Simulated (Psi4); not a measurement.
BH2O: single-point calculation

The run: single-point calculation of BH2O, multiplicity 2, SMILES B[O]. Method and program: CASSCF/cc-pVTZ, ROHF (Psi4 1.11).

The geometry comes from this level: PBE0-D4/def2-TZVP.

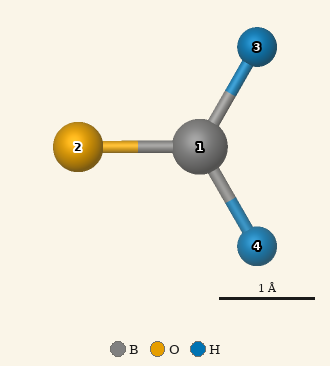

The structure as given in the input (ball-and-stick view, seen on its broad side; atoms are numbered from 1 in the order of the input). Bond lengths as drawn: B–H 1.21 Å and B–O 1.28 Å.

## Input (bh2o.py)
```python
import psi4

psi4.set_memory(1600000000)
psi4.set_num_threads(1)
psi4.set_output_file('run.log', False)

mol = psi4.geometry("""
0 2
B     -0.001100    -0.010300    -0.015100
O      1.025300    -0.340800     0.676900
H     -1.052600    -0.587700     0.151600
H      0.083900     0.878500    -0.833600
symmetry c1
""")

options = {'basis': 'cc-pVTZ', 'reference': 'rohf', 'puream': True, 'scf_type': 'df', 'restricted_docc': [4], 'active': [7], 'mcscf_type': 'df', 'mcscf_maxiter': 80, 'mcscf_r_convergence': 0.0001, 'mcscf_e_convergence': 1e-06, 'nat_orbs': True, 'maxiter': 150}
psi4.set_options(options)

result, w = psi4.energy("casscf", return_wfn=True)
print(f'total energy {result:.8f} hartree = {result * 27.211386:.5f} eV')
```

Run on 1 thread of AMD EPYC 7571, 12 GiB of memory available, shared host.

Run as:
```bash
python bh2o.py
```

## The program's output
```
:19:55:52,82 INFO     [psi4.driver.task_planner:259] PLANNING Atomic:  keywords={'ACTIVE': [7], 'MAXITER': 150, 'MCSCF_E_CONVERGENCE': 1e-06, 'MCSCF_MAXITER': 80, 'MCSCF_R_CONVERGENCE': 0.0001, 'MCSCF_TYPE': 'DF', 'NAT_ORBS': 1, 'PUREAM': 1, 'REFERENCE': 'ROHF', 'RESTRICTED_DOCC': [4], 'SCF_TYPE': 'DF', 'function_kwargs': {}}
:19:55:52,89 INFO     [psi4.driver.driver:531] Compute energy(): method=casscf, basis=cc-pvtz, molecule=default, nre=25.066185915136668
n,

    h
    h
    h

    -----------------------------------------------------------------------

    Memory:     1.5 GiB
    Threads:    1
                ecpint, einsums, f̶o̶r̶t̶e̶, gauxc, gcp, g̶d̶m̶a̶, geometric, g̶p̶u̶_̶d̶f̶c̶c̶,
                i̶n̶t̶e̶g̶r̶a̶t̶o̶r̶x̶x̶, i̶p̶i̶, libefp, m̶d̶i̶, m̶p̶2̶d̶, m̶r̶c̶c̶, ooo,
                o̶p̶e̶n̶f̶e̶r̶m̶i̶o̶n̶p̶s̶i̶4̶, pcmsolver, p̶s̶i̶4̶f̶o̶c̶k̶c̶i̶, p̶s̶i̶x̶a̶s̶,
                p̶y̶e̶i̶n̶s̶u̶m̶s̶, r̶e̶s̶p̶, s̶i̶m̶i̶n̶t̶, s̶n̶s̶m̶p̶2̶,
                v̶2̶r̶d̶m̶_̶c̶a̶s̶s̶c̶f̶

   => Loading Basis Set <=

    Name: CC-PVTZ
    Role: ORBITAL
    Keyword: BASIS

         ---------------------------------------------------------
                                   SCF
                             ROHF Reference
                        1 Threads,   1525 MiB Core
         ---------------------------------------------------------

  ==> Geometry <==

    Molecular point group: c1
    Full point group: C1

    Geometry (in Angstrom), charge = 0, multiplicity = 2:

       Center              X                  Y                   Z               Mass
    ------------   -----------------  -----------------  -----------------  -----------------
         B           -0.532156672254     0.171347513245    -0.358774196609    11.009305360000
         O            0.494243327746    -0.159152486755     0.333225803391    15.994914619570
         H           -1.583656672254    -0.406052486755    -0.192074196609     1.007825032230
         H           -0.447156672254     1.060147513245    -1.177274196609     1.007825032230

  Running in c1 symmetry.

  Rotational constants: A =      7.58240  B =      1.18840  C =      1.02738 [cm^-1]
  Rotational constants: A = 227314.51332  B =  35627.23288  C =  30799.92896 [MHz]
  Nuclear repulsion =   25.066185915136671

  Charge       = 0
  Multiplicity = 2
  Electrons    = 15
  Nalpha       = 8
  Nbeta        = 7

  ==> Algorithm <==

  SCF Algorithm Type is DF.
  DIIS enabled.
  MOM disabled.
  Fractional occupation disabled.
  Guess Type is SAD.
  Energy threshold   = 1.00e-08
  Density threshold  = 1.00e-08
  Integral threshold = 1.00e-12

  ==> Primary Basis <==

  Basis Set: CC-PVTZ
    Blend: CC-PVTZ
    Number of shells: 32
    Number of basis functions: 88
    Number of Cartesian functions: 100
    Spherical Harmonics?: true
    Max angular momentum: 3

   => Loading Basis Set <=

    Name: (CC-PVTZ AUX)
    Role: JKFIT
    Keyword: DF_BASIS_SCF

  ==> Integral Setup <==

  DFHelper Memory: AOs need 0.015 GiB; user supplied 1.118 GiB.
  SCF_SUBTYPE=INCORE selected. In-core MEM_DF algorithm will be used.
  Using in-core AOs.

  ==> MemDFJK: Density-Fitted J/K Matrices <==

    J tasked:                   Yes
    K tasked:                   Yes
    wK tasked:                   No
    Memory [MiB]:              1144
    Algorithm:                 Core
    Schwarz Cutoff:           1E-12
    Mask sparsity (%):       0.0000
    Fitting Condition:        1E-10

   => Auxiliary Basis Set <=

  Basis Set: (CC-PVTZ AUX)
    Blend: CC-PVTZ-JKFIT
    Number of shells: 70
    Number of basis functions: 218
    Number of Cartesian functions: 262
    Spherical Harmonics?: true
    Max angular momentum: 4

  Minimum eigenvalue in the overlap matrix is 2.2315489497E-03.
  Reciprocal condition number of the overlap matrix is 4.2356267088E-04.
    Using symmetric orthogonalization.

  ==> Pre-Iterations <==

  SCF Guess: Superposition of Atomic Densities via on-the-fly atomic UHF (no occupation information).

   -------------------------
    Irrep   Nso     Nmo
   -------------------------
     A         88      88
   -------------------------
    Total      88      88
   -------------------------

  ==> Iterations <==

                           Total Energy        Delta E     RMS |[F,P]|

   @DF-ROHF iter SAD:   -99.68904139779652   -9.96890e+01   0.00000e+00
   @DF-ROHF iter   1:  -100.57215276107614   -8.83111e-01   4.14170e-03 DIIS
   @DF-ROHF iter   2:  -100.56745173747898    4.70102e-03   5.27994e-03 DIIS
   @DF-ROHF iter   3:  -100.70478109688823   -1.37329e-01   8.81902e-04 DIIS
   @DF-ROHF iter   4:  -100.72102053753331   -1.62394e-02   7.54541e-04 DIIS
   @DF-ROHF iter   5:  -100.73160438967102   -1.05839e-02   2.78166e-04 DIIS
   @DF-ROHF iter   6:  -100.73152333277660    8.10569e-05   2.16077e-04 DIIS
   @DF-ROHF iter   7:  -100.73276084237649   -1.23751e-03   1.14358e-05 DIIS
   @DF-ROHF iter   8:  -100.73276202665920   -1.18428e-06   6.25109e-06 DIIS
   @DF-ROHF iter   9:  -100.73276300703100   -9.80372e-07   1.21113e-06 DIIS
   @DF-ROHF iter  10:  -100.73276302950376   -2.24728e-08   3.98884e-07 DIIS
   @DF-ROHF iter  11:  -100.73276303157728   -2.07352e-09   4.82346e-08 DIIS
   @DF-ROHF iter  12:  -100.73276303160254   -2.52669e-11   2.79366e-08 DIIS
   @DF-ROHF iter  13:  -100.73276303161880   -1.62572e-11   6.82000e-09 DIIS
  Energy and wave function converged.

  ==> Post-Iterations <==

    Orbital Energies [Eh]
    ---------------------

    Doubly Occupied:

       1A    -20.634199     2A     -7.627122     3A     -1.357977
       4A     -0.718473     5A     -0.599518     6A     -0.578347
       7A     -0.542063

    Singly Occupied:

       8A     -0.251393

    Virtual:

       9A      0.108152    10A      0.185650    11A      0.222829
      12A      0.236277    13A      0.279188    14A      0.294769
      15A      0.340574    16A      0.493315    17A      0.505589
      18A      0.567873    19A      0.592422    20A      0.672347
      21A      0.691014    22A      0.761747    23A      0.851568
      24A      0.863829    25A      0.927018    26A      1.089877
      27A      1.099483    28A      1.103154    29A      1.204006
      30A      1.254608    31A      1.320899    32A      1.386099
      33A      1.475941    34A      1.545847    35A      1.637119
      36A      1.696233    37A      1.769406    38A      1.825412
      39A      1.845365    40A      2.044254    41A      2.052468
      42A      2.065407    43A      2.135712    44A      2.218502
      45A      2.222975    46A      2.334908    47A      2.360974
      48A      2.376511    49A      2.642707    50A      2.770129
      51A      2.842503    52A      2.855759    53A      2.928239
      54A      3.119961    55A      3.377268    56A      3.619234
      57A      3.774139    58A      3.873134    59A      3.949478
      60A      4.149469    61A      4.211196    62A      4.232520
      63A      4.233893    64A      4.368201    65A      4.433425
      66A      4.490615    67A      4.528063    68A      4.659939
      69A      4.730480    70A      4.733313    71A      4.946535
      72A      5.045197    73A      5.148352    74A      5.476535
      75A      5.572647    76A      5.642693    77A      5.839056
      78A      5.943227    79A      6.067834    80A      6.156945
      81A      6.581118    82A      6.812127    83A      6.878941
      84A      7.236850    85A      7.316656    86A      7.347081
      87A      8.999877    88A     10.731036

    Final Occupation by Irrep:
              A
    DOCC [     7 ]
    SOCC [     1 ]
    NA   [     8 ]
    NB   [     7 ]

  @DF-ROHF Final Energy:  -100.73276303161880

   => Energetics <=

    Nuclear Repulsion Energy =             25.0661859151366713
    One-Electron Energy =                -186.8631749382562361
    Two-Electron Energy =                  61.0642259915007557
    Total Energy =                       -100.7327630316188163

Computation Completed

Properties will be evaluated at   0.000000,   0.000000,   0.000000 [a0]

Properties computed using the SCF density matrix

 Multipole Moments:

 ------------------------------------------------------------------------------------
     Multipole            Electronic (a.u.)      Nuclear  (a.u.)        Total (a.u.)
 ------------------------------------------------------------------------------------

 L = 1.  Multiply by 2.5417464519 to convert [e a0] to [Debye]
 Dipole X            :          1.1117355           -1.3939566           -0.2822211
 Dipole Y            :         -0.3582363            0.4490229            0.0907866
 Dipole Z            :          0.7497862           -0.9399742           -0.1901880
 Magnitude           :                                                    0.3522250

 ------------------------------------------------------------------------------------

	total time  =          1 seconds =       0.02 minutes
  Constructing Basis Sets for MCSCF...

   => Loading Basis Set <=

    Name: (CC-PVTZ AUX)
    Role: JKFIT
    Keyword: DF_BASIS_SCF

         ---------------------------------------------------------
                Multi-Configurational Self-Consistent Field
                            (a 'D E T C I' module)

         ---------------------------------------------------------

Warning: iopen=0,opentype!=closed. Making iopen=1

   ==> Parameters <==

    EX LEVEL       =        7      H0 BLOCKSIZE  =     1000
    VAL EX LEVEL   =        0      H0 GUESS SIZE =     1000
    H0COUPLINGSIZE =        0      H0 COUPLING   =       NO
    MAXITER        =       12      NUM PRINT     =       20
    NUM ROOTS      =        1      ICORE         =        1
    PRINT LVL      =        1      FCI           =      YES
    R CONV         = 1.00e-07      MIXED         =      YES
    E CONV         = 1.00e-06      MIXED4        =      YES
    R4S            =       NO      REPL OTF      =       NO
    DIAG METHOD    =      SEM      FOLLOW ROOT   =        0
    PRECONDITIONER = DAVIDSON      UPDATE        = DAVIDSON
    S              =   0.5000      Ms0           =       NO
    GUESS VECTOR   =  H0BLOCK      OPENTYPE      = HIGHSPIN
    COLLAPSE SIZE  =        1      HD AVG        = EVANGELISTI
    MAX NUM VECS   =       13      REF SYM       =     AUTO
    IOPEN        =      YES

    EX ALLOW       =  1  1  1  1  1  1  1
    STATE AVERAGE  =  0(1.00)

   ==> CI Orbital and Space information <==

   ------------------------------------
               Space    Total     A
   ------------------------------------
                 Nso       88    88
                 Nmo       88    88
               Ndocc        7     7
               Nsocc        1     1
   ------------------------------------
               MCSCF Spaces
   ------------------------------------
         Frozen DOCC        0     0
     Restricted DOCC        4     4
              Active        7     7
     Restricted UOCC       77    77
         Frozen UOCC        0     0
   ------------------------------------

   ==> Setting up CI strings <==

    There are 35 alpha and 35 beta strings
    The CI space requires 1225 (1.22E+03) determinants and 1 blocks

   ==> Setting up DF-MCSCF integrals <==

  DFHelper Memory: AOs need 0.015 GiB; user supplied 1.192 GiB.
  SCF_SUBTYPE=INCORE selected. In-core MEM_DF algorithm will be used.
  Using in-core AOs.

  ==> MemDFJK: Density-Fitted J/K Matrices <==

    J tasked:                   Yes
    K tasked:                   Yes
    wK tasked:                   No
    Memory [MiB]:              1220
    Algorithm:                 Core
    Schwarz Cutoff:           1E-12
    Mask sparsity (%):       0.0000
    Fitting Condition:        1E-10

   => Auxiliary Basis Set <=

  Basis Set: (CC-PVTZ AUX)
    Blend: CC-PVTZ-JKFIT
    Number of shells: 70
    Number of basis functions: 218
    Number of Cartesian functions: 262
    Spherical Harmonics?: true
    Max angular momentum: 4

  DFHelper Memory: AOs need 0.015 GiB; user supplied 1.192 GiB.
  SCF_SUBTYPE=INCORE selected. In-core MEM_DF algorithm will be used.
  Using in-core AOs.

   ==> Starting DF-MCSCF iterations <==

           Iter         Total Energy       Delta E   Orb RMS    CI RMS  NCI NORB
   @DF-MCSCF  1:   -100.740834387396   -8.0714e-03  1.15e-03  3.44e-07    6    1  Initial CI
      Warning! Maxstep = 1.29, scaling to 0.50
   @DF-MCSCF  2:   -100.754565988357   -1.3732e-02  2.32e-03  5.64e-07   11    1  TS
   @DF-MCSCF  3:   -100.769283238084   -1.4717e-02  2.85e-03  1.13e-06   11    1  TS
   @DF-MCSCF  4:   -100.775339258302   -6.0560e-03  2.02e-03  2.25e-06   10    1  TS, DIIS
   @DF-MCSCF  5:   -100.781412838584   -6.0736e-03  1.74e-03  2.01e-06   10    1  TS, DIIS
   @DF-MCSCF  6:   -100.784379546604   -2.9667e-03  1.67e-03  1.06e-06   10    1  TS, DIIS
   @DF-MCSCF  7:   -100.783524346303    8.5520e-04  1.69e-03  1.05e-06    9    1  TS, DIIS
   @DF-MCSCF  8:   -100.794638680850   -1.1114e-02  1.63e-03  7.00e-07   12    1  TS, DIIS
   @DF-MCSCF  9:   -100.794727988136   -8.9307e-05  9.37e-04  1.34e-06   10    1  TS, DIIS
   @DF-MCSCF 10:   -100.798413361700   -3.6854e-03  9.82e-04  5.67e-07   12    1  TS, DIIS
   @DF-MCSCF 11:   -100.799203600892   -7.9024e-04  9.63e-04  7.88e-07   10    1  TS, DIIS
   @DF-MCSCF 12:   -100.799015080316    1.8852e-04  1.01e-03  4.67e-07    9    1  TS, DIIS
   @DF-MCSCF 13:   -100.797687125060    1.3280e-03  8.49e-04  3.99e-07   11    1  TS, DIIS
   @DF-MCSCF 14:   -100.797486863707    2.0026e-04  8.05e-04  3.42e-07   10    1  TS, DIIS
   @DF-MCSCF 15:   -100.796289815663    1.1970e-03  8.41e-04  4.78e-07   11    1  TS, DIIS
   @DF-MCSCF 16:   -100.795274193372    1.0156e-03  5.19e-04  5.34e-07   11    1  TS, DIIS
   @DF-MCSCF 17:   -100.795380613153   -1.0642e-04  3.54e-04  2.28e-07   12    1  TS, DIIS
   @DF-MCSCF 18:   -100.795687861286   -3.0725e-04  3.29e-04  2.75e-07   11    1  TS, DIIS
   @DF-MCSCF 19:   -100.795545855345    1.4201e-04  2.78e-04  9.87e-08   11    1  TS, DIIS
   @DF-MCSCF 20:   -100.795276463079    2.6939e-04  1.86e-04  1.14e-07   12    1  TS, DIIS
   @DF-MCSCF 21:   -100.795236236328    4.0227e-05  1.02e-04  1.33e-07   11    1  TS, DIIS
   @DF-MCSCF 22:   -100.795236294828   -5.8500e-08  5.28e-05  5.32e-08   11    1  TS, DIIS

          @DF-MCSCF has converged!

   @DF-MCSCF Final Energy: -100.795236294827561

   Computing CI Natural Orbitals

   ==> Starting CI iterations <==

    H0 Block Eigenvalue = -100.79502694

    Simultaneous Expansion Method (Block Davidson Method)
    Using 1 initial trial vectors

     Iter   Root       Total Energy       Delta E      C RMS

   @CI  0:     0   -100.795026940341   -1.5081E+01   2.9151E-02
   @CI  1:     0   -100.795225824105   -1.9888E-04   6.0854E-03
   @CI  2:     0   -100.795234899494   -9.0754E-06   2.0932E-03
   @CI  3:     0   -100.795236171396   -1.2719E-06   5.9367E-04
   @CI  4:     0   -100.795236269194   -9.7797E-08   2.3710E-04 c

   ==> Energetics <==

    SCF energy =         -100.732763031618816
    Total MCSCF energy = -100.795236294827561

   ==> MCSCF root 0 information <==

    MCSCF Root 0 energy =  -100.795236269193509

   Active Space Natural occupation numbers:

         A   1.988507         A   1.981761         A   1.969448
         A   1.005203         A   0.030494         A   0.018259
         A   0.006329

   The 20 most important determinants:

    *   1    0.984378  (    0,    0)  5AX 6AX 7AX 8AA
    *   2    0.090541  (    2,    4)  5AX 6AX 8AA 9AX
    *   3    0.060367  (    7,   11)  5AX 7AX 8AA 10AX
    *   4   -0.049924  (    7,    4)  5AX 6AB 7AA 8AA 9AB 10AA
    *   5   -0.049472  (    2,   11)  5AX 6AA 7AB 8AA 9AA 10AB
    *   6    0.049030  (   18,   22)  6AX 7AX 8AA 11AX
    *   7   -0.046565  (    2,    3)  5AA 6AX 7AB 8AX 9AA
    *   8   -0.042311  (    0,    8)  5AA 6AX 7AA 8AX 9AB
    *   9    0.035304  (    0,   16)  5AX 6AA 7AA 8AA 9AB 10AB
    *  10    0.033679  (   12,    0)  5AX 6AB 7AB 8AA 9AA 10AA
    *  11   -0.029338  (    1,    1)  5AX 6AX 7AA 8AB 9AA
    *  12    0.027192  (    7,    3)  5AA 6AB 7AX 8AX 10AA
    *  13    0.026713  (    0,   15)  5AA 6AA 7AX 8AX 10AB
    *  14   -0.023522  (   15,   22)  5AA 6AX 7AX 11AX
    *  15    0.020915  (    5,    2)  5AX 6AA 7AX 8AB 10AA
    *  16   -0.015217  (    6,    5)  5AX 6AA 7AB 8AA 9AB 10AA
    *  17   -0.015196  (    3,   10)  5AX 6AB 7AA 8AA 9AA 10AB
    *  18   -0.015083  (    0,    4)  5AX 6AX 7AA 8AA 9AB
    *  19   -0.014255  (    2,    0)  5AX 6AX 7AB 8AA 9AA
    *  20    0.011851  (    6,   10)  5AX 6AX 8AA 10AX

Properties will be evaluated at   0.000000,   0.000000,   0.000000 [a0]

Properties computed using the CASSCF density matrix

 Multipole Moments:

 ------------------------------------------------------------------------------------
     Multipole            Electronic (a.u.)      Nuclear  (a.u.)        Total (a.u.)
 ------------------------------------------------------------------------------------

 L = 1.  Multiply by 2.5417464519 to convert [e a0] to [Debye]
 Dipole X            :          1.1453962           -1.3939566           -0.2485605
 Dipole Y            :         -0.3682562            0.4490229            0.0807667
 Dipole Z            :          0.7716972           -0.9399742           -0.1682770
 Magnitude           :                                                    0.3108420

 ------------------------------------------------------------------------------------
```

## Standard output
```
total energy -100.79523627 hartree = -2742.77808 eV
```

## Results in brief

| quantity | value |
| --- | --- |
| outcome | converged |
| total energy | −100.795236 hartree |
| SCF energy | −100.732763 hartree |
| CASSCF energy | −100.795236 hartree |
| correlation energy | −0.062473 hartree |
| basis functions | 88 |
| wall time | 36 s |
| peak memory | 0.23 GiB |

## Notes

The record of the run, not the program, notes: active space taken by orbital order; may be a local solution.
